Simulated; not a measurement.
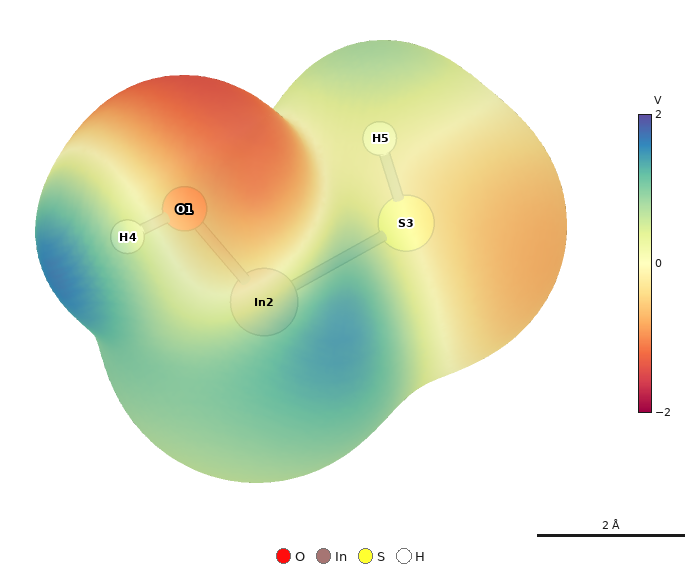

*H₂InOS (doublet). The electrostatic potential painted on the density surface at 0.001 e/bohr³, seen at a tilt; red is negative and blue positive.*

Geometry: PBE0-D4/def2-TZVP; core potentials replace the inner electrons of In.

The calculation used an electronic-structure code, UKS PBE0-D4/def2-TZVPP.

```xyz
5

O     0.2178    1.4350    0.3069
In   -0.4420   -0.3328    0.9872
S    -0.2261   -2.0790   -0.6859
H     0.1521    2.1591    0.9348
H     0.2983   -1.1823   -1.5429
```

Where is the surface potential most negative and most positive?

The most negative region (about −1.4 V) lies over O1, the most positive (about +1.6 V) over H4. O1 is a likely acceptor of a hydrogen bond.

Time and hardware: the PBE0-D4/def2-TZVPP single point behind this (5 atoms in its input) needed 9.5 s of wall time on 2 threads (processor not recorded). The program was a development build.
